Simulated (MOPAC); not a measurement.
**GeSi2H7: frequency calculation (part 1 of 3)**

System: GeSi2H7, multiplicity 2, SMILES [SiH2][GeH2][SiH3].
Method: PM7-, unrestricted (MOPAC 23.2.5).

The geometry was optimised with PM7-.

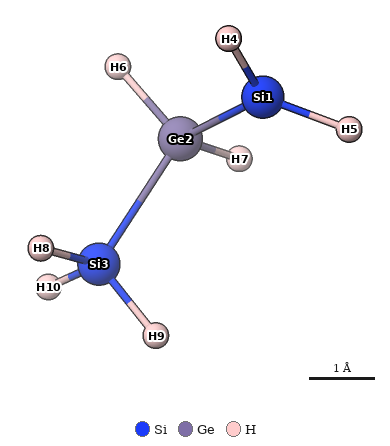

Fig. 1: The structure as given in the input (ball-and-stick view, seen at an oblique angle; atoms are numbered from 1 in the order of the input). Sticks mark near contacts.

Input file (run.mop):
```
PM7- DOUBLET FORCE THERMO UHF AUX(PRECISION=6) T=10M THREADS=1
GeH7Si2 frequencies

Si    -1.827063 1     0.621520 1    -0.977795 1
Ge     0.398236 1     0.753696 1    -0.311208 1
Si     0.954716 1    -1.025840 1     1.148640 1
H     -2.197542 1    -0.115828 1    -2.156710 1
H     -2.860733 1     1.274725 1    -0.219119 1
H      1.304354 1     0.668367 1    -1.533379 1
H      0.634709 1     2.066312 1     0.425644 1
H      0.756082 1    -2.305683 1     0.486747 1
H      0.131903 1    -0.974335 1     2.346941 1
H      2.353695 1    -0.898553 1     1.526959 1
```

Hardware: 1 thread of Arm Neoverse N1, 98 GiB of memory available, shared host.

Command:
```bash
mopac run.mop
```

The program's output:
```
MOPAC v23.2.5
PM7- CALCULATION RESULTS

 *  PM7        - The PM7 Hamiltonian to be used
 *  DOUBLET    - SPIN STATE DEFINED AS A DOUBLET
 *  UHF        - UNRESTRICTED HARTREE-FOCK CALCULATION
 *  FORCE      - FORCE CALCULATION SPECIFIED
 *  THREADS=1  - MULTI-THREADING NOT USED
 *  AUX        - OUTPUT AUXILIARY INFORMATION
 *  THERMO     - THERMODYNAMIC QUANTITIES TO BE CALCULATED
PM7- DOUBLET FORCE THERMO UHF AUX(PRECISION=6) T=10M THREADS=1
 GeH7Si2 frequencies

   ATOM   CHEMICAL          X               Y               Z
  NUMBER   SYMBOL      (ANGSTROMS)     (ANGSTROMS)     (ANGSTROMS)

     1      Si         -1.82706300  *   0.62152000  *  -0.97779500  *
     2      Ge          0.39823600  *   0.75369600  *  -0.31120800  *
     3      Si          0.95471600  *  -1.02584000  *   1.14864000  *
     4       H         -2.19754200  *  -0.11582800  *  -2.15671000  *
     5       H         -2.86073300  *   1.27472500  *  -0.21911900  *
     6       H          1.30435400  *   0.66836700  *  -1.53337900  *
     7       H          0.63470900  *   2.06631200  *   0.42564400  *
     8       H          0.75608200  *  -2.30568300  *   0.48674700  *
     9       H          0.13190300  *  -0.97433500  *   2.34694100  *
    10       H          2.35369500  *  -0.89855300  *   1.52695900  *

          CARTESIAN COORDINATES

    NO.       ATOM           X           Y           Z

     1        Si         -1.8271      0.6215     -0.9778
     2        Ge          0.3982      0.7537     -0.3112
     3        Si          0.9547     -1.0258      1.1486
     4         H         -2.1975     -0.1158     -2.1567
     5         H         -2.8607      1.2747     -0.2191
     6         H          1.3044      0.6684     -1.5334
     7         H          0.6347      2.0663      0.4256
     8         H          0.7561     -2.3057      0.4867
     9         H          0.1319     -0.9743      2.3469
    10         H          2.3537     -0.8986      1.5270

           Empirical Formula: H7 Si2 Ge  =    10 atoms

      MOLECULAR POINT GROUP   :   Cs

 DOUBLET STATE CALCULATION

          UHF CALCULATION, NO. OF ALPHA ELECTRONS =   10
                           NO. OF BETA  ELECTRONS =    9

          HEAT OF FORMATION =      21.634419 KCALS/MOLE

          CARTESIAN COORDINATE DERIVATIVES

   NUMBER  ATOM         X            Y            Z

     1      Si     -0.022787     0.004190    -0.001824
     2      Ge      0.009624     0.002348    -0.016321
     3      Si      0.007028    -0.001426     0.008020
     4       H      0.003770    -0.002521     0.009326
     5       H      0.004122    -0.003172    -0.004288
     6       H      0.004146    -0.003726     0.009361
     7       H     -0.003116     0.002180     0.001602
     8       H     -0.005444     0.000695     0.003750
     9       H     -0.001263     0.002840    -0.012229
    10       H      0.003919    -0.001409     0.002603

 DIPOLE           X         Y         Z       TOTAL
 POINT-CHG.    -0.068     0.549     0.000     0.553
 HYBRID         0.350    -0.630     0.000     0.721
 SUM            0.282    -0.081     0.000     0.294

          GRADIENT NORM =   0.03920

          MOLECULAR WEIGHT =  135.82

          ROTATIONAL CONSTANTS IN CM(-1)

          A =    0.21869668   B =    0.06745987   C =    0.05458355

           PRINCIPAL MOMENTS OF INERTIA IN UNITS OF 10**(-40)*GRAM-CM**2

          A =      127.9981   B =      414.9542   C =      512.8422

          ORIENTATION OF MOLECULE IN FORCE CALCULATION

    NO.       ATOM         X         Y         Z

     1         Si      -2.0065   -0.5060   -0.0000
     2         Ge       0.3203   -0.5060   -0.0000
     3         Si       1.1696    1.7045   -0.0000
     4          H      -2.7404   -0.5022    1.2378
     5          H      -2.7406   -0.5089   -1.2376
     6          H       0.8319   -1.2129    1.2492
     7          H       0.8321   -1.2132   -1.2489
     8          H       0.7173    2.4215    1.1819
     9          H       0.7289    2.4166   -1.1892
    10          H       2.6232    1.6455    0.0072

    FIRST DERIVATIVES WILL BE USED IN THE CALCULATION OF SECOND DERIVATIVES

          ESTIMATED TIME TO COMPLETE CALCULATION =        0.47 SECONDS

    FOR POINT-GROUP Cs   THERE ARE   2 UNIQUE SYMMETRY FUNCTIONS.

 STEP:   1 TIME =     0.01 SECS, INTEGRAL =      0.01 TIME LEFT:    599.98
 STEP:   2 TIME =     0.02 SECS, INTEGRAL =      0.02 TIME LEFT:    599.97
 STEP:   3 TIME =     0.02 SECS, INTEGRAL =      0.04 TIME LEFT:    599.95
 STEP:   4 TIME =     0.02 SECS, INTEGRAL =      0.05 TIME LEFT:    599.94
 STEP:   5 TIME =     0.02 SECS, INTEGRAL =      0.08 TIME LEFT:    599.91
 STEP:   6 TIME =     0.02 SECS, INTEGRAL =      0.10 TIME LEFT:    599.89
 STEP:   7 TIME =     0.02 SECS, INTEGRAL =      0.12 TIME LEFT:    599.88
 STEP:   8 TIME =     0.02 SECS, INTEGRAL =      0.13 TIME LEFT:    599.86
 STEP:   9 TIME =     0.02 SECS, INTEGRAL =      0.15 TIME LEFT:    599.84
 STEP:  10 TIME =     0.02 SECS, INTEGRAL =      0.16 TIME LEFT:    599.83
 STEP:  11 TIME =     0.02 SECS, INTEGRAL =      0.18 TIME LEFT:    599.81
 STEP:  12 TIME =     0.02 SECS, INTEGRAL =      0.20 TIME LEFT:    599.80
 STEP:  13                       INTEGRAL =      0.20 TIME LEFT:    599.80
 STEP:  14                       INTEGRAL =      0.20 TIME LEFT:    599.80
 STEP:  15                       INTEGRAL =      0.20 TIME LEFT:    599.80
 STEP:  16 TIME =     0.02 SECS, INTEGRAL =      0.21 TIME LEFT:    599.78
 STEP:  17 TIME =     0.01 SECS, INTEGRAL =      0.22 TIME LEFT:    599.77
 STEP:  18 TIME =     0.02 SECS, INTEGRAL =      0.23 TIME LEFT:    599.76
 STEP:  19                       INTEGRAL =      0.23 TIME LEFT:    599.76
 STEP:  20                       INTEGRAL =      0.23 TIME LEFT:    599.76
 STEP:  21                       INTEGRAL =      0.23 TIME LEFT:    599.76
 STEP:  22 TIME =     0.02 SECS, INTEGRAL =      0.25 TIME LEFT:    599.74
 STEP:  23 TIME =     0.02 SECS, INTEGRAL =      0.27 TIME LEFT:    599.73
 STEP:  24 TIME =     0.01 SECS, INTEGRAL =      0.27 TIME LEFT:    599.72
 STEP:  25                       INTEGRAL =      0.27 TIME LEFT:    599.72
 STEP:  26                       INTEGRAL =      0.27 TIME LEFT:    599.72
 STEP:  27                       INTEGRAL =      0.27 TIME LEFT:    599.72
 STEP:  28 TIME =     0.02 SECS, INTEGRAL =      0.29 TIME LEFT:    599.70
 STEP:  29 TIME =     0.02 SECS, INTEGRAL =      0.30 TIME LEFT:    599.69
 STEP:  30 TIME =     0.01 SECS, INTEGRAL =      0.31 TIME LEFT:    599.68

(To convert to Hartree/Bohr^2, multiply by (10^(-21) x N x a0^2)/(4.184 x 627.51) =  0.0642)

           FORCE MATRIX IN MILLIDYNES/ANGSTROM

                 Si  1      Ge  2      Si  3       H  4       H  5       H  6
 ------------------------------------------------------------------------------
    Si    1   6.418263
    Ge    2   1.721141   4.920450
    Si    3   0.260207   1.415576   7.290664
     H    4   3.080097   0.104201   0.006101   3.180624
     H    5   3.080275   0.104189   0.006085   0.156726   3.180624
     H    6   0.278633   1.970107   0.270602   0.011051   0.015244   2.460884
     H    7   0.278522   1.970463   0.270509   0.015176   0.011049   0.305059
     H    8   0.005808   0.118486   2.907656   0.000746   0.000539   0.009262
     H    9   0.005822   0.118339   2.907684   0.000448   0.000825   0.021639
     H   10   0.019002   0.127722   2.904830   0.001708   0.001709   0.009542

                  H  7       H  8       H  9       H 10
 ------------------------------------------------------
     H    7   2.460884
     H    8   0.021603   3.070908
     H    9   0.009275   0.184541   3.070908
     H   10   0.009490   0.184775   0.184657   3.067734

          HEAT OF FORMATION =      21.634419 KCALS/MOLE

          ZERO POINT ENERGY      34.752 KCAL/MOL

           NORMAL COORDINATE ANALYSIS (Total motion = 1 Angstrom)

   Root No.       1         2         3         4         5         6         7         8

                 1 A"      2 A"      1 A'      3 A"      2 A'      4 A"      3 A'      4 A'

                  98.3     117.2     118.4     347.6     389.5     413.7     413.8     434.2

           1    0.0000    0.0000    0.0234    0.0000   -0.0079    0.0000    0.1213   -0.0325
           2   -0.0000    0.0000    0.0878   -0.0000   -0.0110   -0.0000   -0.0124   -0.0402
           3    0.0144    0.0068   -0.0000    0.0017    0.0000   -0.0182    0.0000   -0.0000
           4   -0.0000    0.0000    0.0272    0.0000   -0.0245    0.0000   -0.0470    0.0140
           5    0.0000   -0.0000   -0.0407   -0.0000   -0.0654    0.0000    0.0045    0.0068
           6   -0.0072   -0.0084    0.0000    0.0082    0.0000    0.0058    0.0000    0.0000
           7    0.0000   -0.0000   -0.0846   -0.0000    0.0620   -0.0000   -0.0154   -0.0030
           8   -0.0000    0.0000    0.0075    0.0000    0.1560    0.0000   -0.0096   -0.0062
           9    0.0030    0.0135   -0.0000   -0.0030   -0.0000    0.0045   -0.0000   -0.0000
          10    0.0137    0.0055    0.0241   -0.1281   -0.0129    0.1922    0.1200   -0.0337
          11   -0.0557    0.3972    0.1417    0.0015    0.0824    0.0039    0.1662    0.4095
          12    0.0227    0.0089   -0.0000   -0.0761   -0.0030    0.0987   -0.0010   -0.0020
          13   -0.0137   -0.0055    0.0242    0.1281   -0.0129   -0.1921    0.1202   -0.0337
          14    0.0557   -0.3971    0.1427   -0.0015    0.0824   -0.0039    0.1662    0.4095
          15    0.0227    0.0087    0.0000   -0.0761    0.0030    0.0988    0.0009    0.0021
          16    0.0062    0.0083    0.0209    0.1230    0.0383   -0.0344    0.0533    0.0132
          17   -0.0073   -0.0090   -0.0348   -0.1618    0.0444   -0.1103    0.0289    0.0096
          18   -0.0135   -0.0166    0.0008   -0.1494    0.0115   -0.0494   -0.0078    0.0000
          19   -0.0062   -0.0083    0.0210   -0.1230    0.0383    0.0345    0.0533    0.0132
          20    0.0073    0.0090   -0.0348    0.1618    0.0443    0.1104    0.0288    0.0096
          21   -0.0135   -0.0166   -0.0008   -0.1493   -0.0115   -0.0494    0.0079   -0.0000
          22   -0.2202   -0.0374   -0.1329    0.0210    0.0732    0.0402    0.0547    0.0147
          23    0.0827    0.0039   -0.0228    0.0660    0.1526    0.1042    0.0285    0.0039
          24   -0.1308   -0.0030   -0.0000   -0.0360    0.0036   -0.0451    0.0026    0.0003
          25    0.2202    0.0372   -0.1330   -0.0210    0.0732   -0.0403    0.0547    0.0147
          26   -0.0827   -0.0039   -0.0228   -0.0660    0.1526   -0.1042    0.0286    0.0039
          27   -0.1308   -0.0030    0.0000   -0.0360   -0.0036   -0.0452   -0.0026   -0.0004
          28    0.0000   -0.0000   -0.0809   -0.0000    0.0585   -0.0000   -0.0200   -0.0037
          29   -0.0000    0.0001    0.1089    0.0000    0.1090    0.0000   -0.1554   -0.0409
          30    0.2808    0.0603   -0.0000   -0.0286   -0.0000   -0.0471   -0.0000   -0.0000

   Root No.       9        10        11        12        13        14        15        16

                 5 A'      5 A"      6 A"      6 A'      7 A'      8 A'      9 A'      7 A"

                 471.1     485.8     592.7     658.7     772.8     785.9     813.5     848.9

           1    0.0124    0.0000    0.0000   -0.0116   -0.0007   -0.0248   -0.0002    0.0000
           2   -0.0070   -0.0000   -0.0000    0.0063   -0.0010    0.0002   -0.0001   -0.0000
           3   -0.0000    0.0127   -0.0113   -0.0000   -0.0000   -0.0000    0.0000   -0.0001
           4   -0.0101    0.0000    0.0000   -0.0044    0.0031   -0.0012   -0.0003    0.0000
           5    0.0032    0.0000    0.0000   -0.0027   -0.0041    0.0010   -0.0012    0.0000
           6   -0.0000   -0.0103   -0.0006   -0.0000    0.0000    0.0000   -0.0000   -0.0003
           7    0.0257   -0.0000   -0.0000    0.0045    0.0006    0.0009   -0.0108   -0.0000
           8   -0.0073    0.0000    0.0000   -0.0131   -0.0022    0.0016   -0.0263    0.0000
           9    0.0000    0.0199    0.0146    0.0000   -0.0000   -0.0000    0.0000   -0.0195
          10    0.0110   -0.0851    0.0549   -0.0217    0.0864    0.3176    0.0093   -0.0000
          11    0.0438   -0.0020   -0.0029   -0.0138    0.0034    0.0008    0.0011   -0.0001
          12   -0.0008   -0.0391    0.0221   -0.0054    0.0495    0.1955    0.0057   -0.0001
          13    0.0110    0.0851   -0.0549   -0.0217    0.0864    0.3176    0.0092    0.0000
          14    0.0439    0.0019    0.0029   -0.0137    0.0034    0.0008    0.0011    0.0001
          15    0.0008   -0.0391    0.0221    0.0054   -0.0495   -0.1956   -0.0056   -0.0001
          16   -0.0311   -0.1026    0.2539    0.3122   -0.1739    0.0621   -0.0039    0.0013
          17   -0.0303    0.0367    0.1836    0.2311    0.2338   -0.0655    0.0348    0.0024
          18   -0.0052    0.0652   -0.0014    0.0018    0.1842   -0.0589    0.0217    0.0014
          19   -0.0311    0.1026   -0.2539    0.3122   -0.1740    0.0622   -0.0039   -0.0013
          20   -0.0303   -0.0367   -0.1835    0.2311    0.2338   -0.0655    0.0348   -0.0024
          21    0.0052    0.0652   -0.0014   -0.0018   -0.1841    0.0589   -0.0218    0.0014
          22   -0.1662    0.0743    0.0313   -0.0362   -0.0218   -0.0023    0.1547    0.2559
          23   -0.1131    0.1919    0.0888   -0.0411   -0.0316    0.0033    0.2283    0.0434
          24   -0.0056   -0.0718   -0.0290    0.0014    0.0083   -0.0022   -0.0838    0.0628
          25   -0.1662   -0.0743   -0.0314   -0.0362   -0.0218   -0.0022    0.1547   -0.2558
          26   -0.1131   -0.1918   -0.0888   -0.0410   -0.0316    0.0033    0.2283   -0.0435
          27    0.0057   -0.0718   -0.0290   -0.0013   -0.0083    0.0022    0.0838    0.0627
          28    0.0356   -0.0000   -0.0000    0.0047   -0.0011    0.0005    0.0083    0.0000
          29    0.3667    0.0000    0.0000    0.0286   -0.0239   -0.0010    0.2894   -0.0000
          30    0.0001   -0.0799   -0.0313    0.0000   -0.0000   -0.0000    0.0000    0.4397

   Root No.      17        18        19        20        21        22        23        24

                10 A'      8 A"     11 A'     12 A'      9 A"     13 A'     14 A'     10 A"

                 850.9    1954.8    2121.7    2302.1    2305.1    2310.4    2345.0    2357.2
```

The MOPAC run behind this (10 atoms in its input) needed 0.36 s of wall time on one thread of Arm Neoverse N1. The machine was shared with other jobs, which can slow a run.
